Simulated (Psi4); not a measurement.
**AlBrF (SMILES [F][Al][Br]): UHF-D3(BJ)/cc-pVQZ (density fitting, stability analysis follow)**

Aim: the vertical doublet–quartet gap of AlBrF at UHF-D3(BJ)/cc-pVQZ (density fitting, stability analysis follow), from 2 runs. Input form: a Python script.

The results are computed with Psi4 1.11.

## Step 1: Starting point

AlBrF has 3 atoms, charge 0, and is taken as a doublet. As SMILES, `[F][Al][Br]`. Geometry: relaxed at PBE0-D4/def2-TZVP.

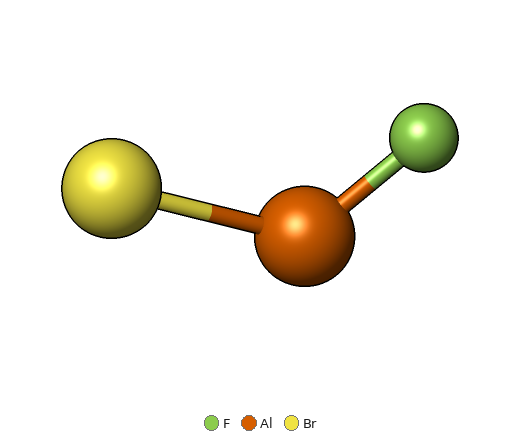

The structure, seen from a chosen angle (fluorine green, aluminium orange, bromine yellow).

## Step 2: The stability of the SCF solution at UHF-D3(BJ)/cc-pVQZ (density fitting, stability analysis follow)

albrf.xyz reads:

```xyz
3
AlBrF
F     -1.120000     1.016600    -0.510500
Al    -0.440000    -0.468200    -0.288800
Br     1.549000    -0.613200     0.786200
```

job.py reads:

```python
import psi4

psi4.set_memory('1600 MB')
psi4.set_num_threads(1)
psi4.core.set_output_file('albrf.out', False)

with open('albrf.xyz') as f:
    atoms = ''.join(f.readlines()[2:])
m = psi4.geometry('0 2\n' + atoms + 'symmetry c1\nno_reorient\nno_com')

options = {'basis': 'cc-pVQZ', 'reference': 'uhf', 'stability_analysis': 'follow'}
psi4.set_options(options)

result = psi4.energy("hf-d3bj2b", molecule=m)
print(f'hf-d3bj2b energy: {result:.10f} Eh')
```

The run is started by

```bash
python job.py
```

albrf.out:

```text
[...]
  Running in c1 symmetry.
[...]
  Nuclear repulsion =  193.080917519279069
[...]
  Multiplicity = 2
[...]
  Nalpha       = 29
  Nbeta        = 28
[...]
    Number of basis functions: 182
[...]
   @DF-UHF iter   1: -2913.73819987792967   -2.22121e+00   7.11385e-03 DIIS/ADIIS
[...]
   @DF-UHF iter   9: -2914.02744270801713   -1.12392e-07   3.79326e-07 DIIS
[...]
   @S^2 Observed:                7.534688383E-01
[...]
    Orbital Energies [Eh]
    ---------------------
    Alpha Occupied:
       1A   -490.020710     2A    -65.161638     3A    -58.549433
       4A    -58.516937     5A    -58.515888     6A    -58.515827
       7A    -26.265734     8A     -9.835367     9A     -7.445635
      10A     -7.441481    11A     -7.441174    12A     -4.961060
      13A     -3.274883    14A     -3.272599    15A     -3.270754
      16A     -3.186686    17A     -3.185446    18A     -3.184899
      19A     -3.181510    20A     -3.181491    21A     -1.556005
      22A     -1.013507    23A     -0.698687    24A     -0.641327
      25A     -0.635591    26A     -0.528620    27A     -0.438345
      28A     -0.437653    29A     -0.348400
    Alpha Virtual:
[...]
  @DF-UHF Final Energy: -2914.02744270801713
   => Energetics <=
    Nuclear Repulsion Energy =            193.0809175192790690
    One-Electron Energy =               -4445.2439280991957276
    Two-Electron Energy =                1338.1545926885887638
    Total Energy =                      -2914.0274427080171336
  UHF NO Occupations:
  HONO-2 :   27  A 1.9997758
  HONO-1 :   28  A 1.9987097
[...]
 Multipole Moments:
 ------------------------------------------------------------------------------------
     Multipole            Electronic (a.u.)      Nuclear  (a.u.)        Total (a.u.)
 ------------------------------------------------------------------------------------
 L = 1.  Multiply by 2.5417464519 to convert [e a0] to [Debye]
 Dipole X            :        -72.8809983           72.5938291           -0.2871692
 Dipole Y            :         34.1589776          -34.7694489           -0.6104713
 Dipole Z            :        -36.4418183           36.2224593           -0.2193589
 Magnitude           :                                                    0.7094080
[...]
```

On the terminal:

```text
hf-d3bj2b energy: -2914.0274427080 Eh
```

It took 12 s on 1 thread of Intel Xeon 6975P-C (Granite Rapids), shared host; peak memory 0.74 GiB.

## Step 3: The quartet

albrf.xyz is that of step 2.

albrf.py reads:

```python
import psi4

psi4.set_memory('1600 MB')
psi4.set_num_threads(1)
psi4.core.set_output_file('albrf.out', False)

with open('albrf.xyz') as f:
    atoms = ''.join(f.readlines()[2:])
mol = psi4.geometry('0 4\n' + atoms + 'symmetry c1\nno_reorient\nno_com')

psi4.set_options({
    'reference': 'uhf',
    'stability_analysis': 'follow',
})

E = psi4.energy("hf-d3bj2b/cc-pVQZ", molecule=mol)
print('E =', round(E, 9))
```

The run is started by

```bash
python albrf.py
```

albrf.out:

```text
[...]
  Running in c1 symmetry.
[...]
  Nuclear repulsion =  193.080917519279069
[...]
  Multiplicity = 4
[...]
  Nalpha       = 30
  Nbeta        = 27
[...]
    Number of basis functions: 182
[...]
   @DF-UHF iter   1: -2913.61995122973713   -2.10296e+00   6.50032e-03 ADIIS/DIIS
[...]
   @DF-UHF iter  30: -2913.83970824239077   -4.82119e-07   2.83056e-07 DIIS
[...]
   @S^2 Observed:                3.761432727E+00
[...]
    Orbital Energies [Eh]
    ---------------------
    Alpha Occupied:
       1A   -490.156410     2A    -65.295542     3A    -58.655880
       4A    -58.648876     5A    -58.648258     6A    -58.488758
       7A    -26.224813     8A     -9.972161     9A     -7.594700
      10A     -7.573809    11A     -7.571209    12A     -4.905574
      13A     -3.328622    14A     -3.325307    15A     -3.322379
      16A     -3.308843    17A     -3.308713    18A     -3.221504
      19A     -3.218058    20A     -3.216059    21A     -1.518622
      22A     -1.162548    23A     -0.671037    24A     -0.624443
      25A     -0.617819    26A     -0.607880    27A     -0.597021
      28A     -0.546419    29A     -0.345982    30A     -0.215294
    Alpha Virtual:
[...]
  @DF-UHF Final Energy: -2913.83970824239077
   => Energetics <=
    Nuclear Repulsion Energy =            193.0809175192790690
    One-Electron Energy =               -4441.6246682109158428
    Two-Electron Energy =                1334.7230672659354695
    Total Energy =                      -2913.8397082423907705
  UHF NO Occupations:
  HONO-2 :   28  A 1.0000000
  HONO-1 :   29  A 1.0000000
[...]
 Multipole Moments:
 ------------------------------------------------------------------------------------
     Multipole            Electronic (a.u.)      Nuclear  (a.u.)        Total (a.u.)
 ------------------------------------------------------------------------------------
 L = 1.  Multiply by 2.5417464519 to convert [e a0] to [Debye]
 Dipole X            :        -70.8938191           72.5938291            1.7000100
 Dipole Y            :         34.2288895          -34.7694489           -0.5405595
 Dipole Z            :        -35.3461688           36.2224593            0.8762906
 Magnitude           :                                                    1.9874918
[...]
```

Standard output:

```text
E = -2913.839708242
```

Wall time 18 s (1 thread of Intel Xeon 6975P-C (Granite Rapids), shared host); peak memory 0.73 GiB.

## Step 4: Summary of results

At UHF-D3(BJ)/cc-pVQZ (density fitting, stability analysis follow):

| quantity | value |
| --- | --- |
| doublet: total energy | -2914.02744 Eh |
| doublet: dipole moment | 1.80 D |
| doublet: HOMO energy (highest over α and β) | -9.48 eV |
| doublet: LUMO energy (lowest over α and β) | -0.04 eV |
| doublet: dispersion energy | -49.95 kJ/mol |
| doublet: ⟨S²⟩ | 0.753 |
| quartet: total energy | -2913.83971 Eh |
| quartet: dipole moment | 5.05 D |
| quartet: HOMO energy (highest over α and β) | -5.86 eV |
| quartet: LUMO energy (lowest over α and β) | -3.39 eV |
| quartet: dispersion energy | -49.95 kJ/mol |
| quartet: ⟨S²⟩ | 3.761 |
| vertical energy of the quartet above the doublet | 5.109 eV |

What this shows: At this shape the quartet lies 5.11 eV (118 kcal/mol) above the doublet.
